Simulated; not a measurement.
**CuW2: a trial structure relaxed**

Aim: relax CuW2 from this start, AlB2 type (P6/mmm, No. 191), and see where it ends.

Computed with an electronic-structure code (DFT PBE, scalar-relativistic, plane waves, PAW, unless a step's input says otherwise).

**1. The structure to begin with**

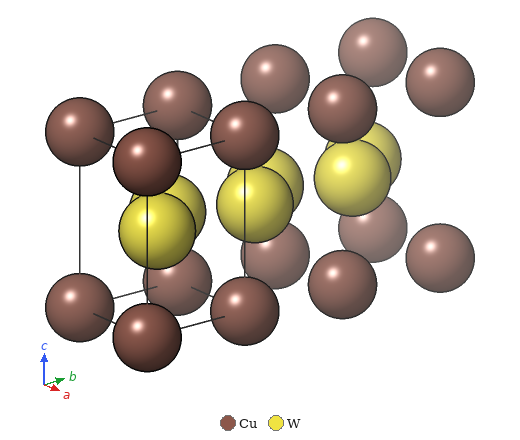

The starting structure, seen slightly off an axis (copper brown, tungsten yellow). 1×3×1 cells are drawn. Atoms on the faces are drawn again on the opposite ones.

Coordinates:

```
CELL_PARAMETERS angstrom
3.55507 0.00000 0.00000
-1.77753 3.07878 0.00000
0.00000 0.00000 3.83853
ATOMIC_POSITIONS crystal
Cu 0.00000 0.00000 0.00000
W 0.33333 0.66667 0.50000
W 0.66667 0.33333 0.50000
```

**2. Quick check of gap, pressure and forces**

File input.yaml:

```yaml
crystal:
  lattice:
    - [3.5550677052, 0.0, 0.0]
    - [-1.7775338526, 3.0787789449, 0.0]
    - [0.0, 0.0, 3.8385282532]
  atoms:
    - { symbol: Cu, position: [0.0, 0.0, 0.0] }
    - { symbol: W, position: [0.3333333333, 0.6666666667, 0.5] }
    - { symbol: W, position: [0.6666666667, 0.3333333333, 0.5] }
basis:
  ecutwfc: 420
kpoints:
  mp_grid: { grid: [6, 6, 6] }
hamiltonian:
  xc: pbe
scf:
  occupations: { method: gaussian, width: 0.1 }
  lower_state_search: "off"
output:
  forces: true
  stress: true
  eigenvalues: true
```

Run with:

```
$ dft run input.yaml --threads 1 --pin off --max-ram 2560MiB --backend cpu --events-out ev --progress --plain --runs-dir out
```

Output (excerpt; [...] marks lines left out):

```text
[...]
SCF converged after 8 iterations
Free energy (F): -27384.275826 eV
[...]
E sigma→0 (E₀):  -27384.272557 eV
Entropy (-TS):   -0.006537 eV (-2.179 meV/atom)
Fermi energy:    21.951618 eV
[...]
--- Forces (eV/Å), atoms counted from 1 ---
  atom   1  Cu     0.00000000    -0.00000000     0.00000000
  atom   2  W     -0.00000000     0.00000000     0.00000000
  atom   3  W     -0.00000000    -0.00000000    -0.00000000
[...]
--- Stress (GPa, compression-positive) ---
      162.671879       0.000000      -0.000000
        0.000000     162.671879      -0.000000
       -0.000000      -0.000000       5.469819
  P = ⅓ Tr σ = 110.2712 GPa (1102.712 kbar)
--- Band table (eV; the first three rows and the last of 28) ---
[...]
```

Run time: 1.8 s. Hardware: 1 thread of Arm Neoverse V2, shared host; peak memory 0.32 GiB.

Read-out: pressure 110.3 GPa, largest force 0.00 eV/Å, gap on this mesh none (metal). Stress or forces are large, so a loose relaxation on a coarse mesh comes first.

[end of part 1 of 3]
